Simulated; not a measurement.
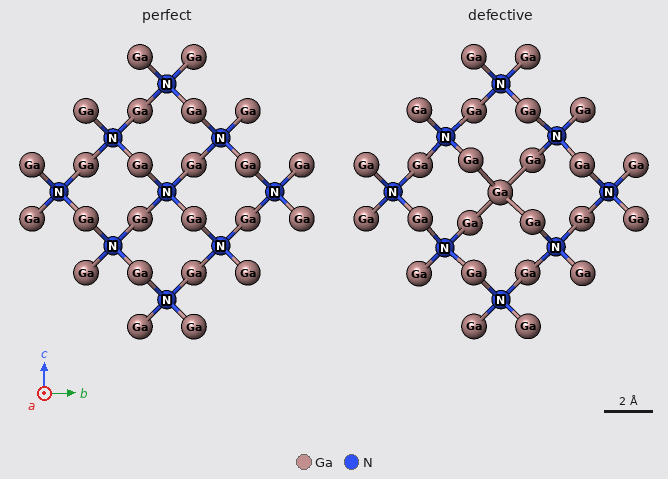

Left: perfect GaN. Right: the same region with one point defect, after relaxing the atoms in a supercell of 64 sites. A ball-and-stick model of the atoms within 6.0 Å of one point, in a slice 4.2 Å thick across the line of sight, seen along the a axis.

Level of theory: DFT, PBEsol, PAW, plane waves. (plane-wave cutoff 420 eV; k-point mesh 1 × 1 × 1; mesh shifted by (0.25, 0.25, 0.25); collinear spin) Fermi-Dirac smearing of 0.01 eV. The axes drawn are those of the host's conventional cell.

**Which defect is it?**

A nitrogen atom is replaced by gallium.

The charge state of the cell is 0.

**What does the relaxation do around it?**

In the host the N atom has 4 Ga at 1.95 Å; the Ga atom ends with 4 Ga at 2.20 to 2.27 Å. Of the host's atoms, a gallium atom moves furthest from its site, by 0.31 Å. The Ga atom itself moves 0.05 Å from where it was put. The cell's net moment is 2.00 μB.

Run time: the PBEsol relaxation behind this (64 atoms in its input) needed 6 s of wall time on one NVIDIA GB200 GPU, with 8 threads of Arm Neoverse V2. The machine was shared with other jobs. The program was a development build.
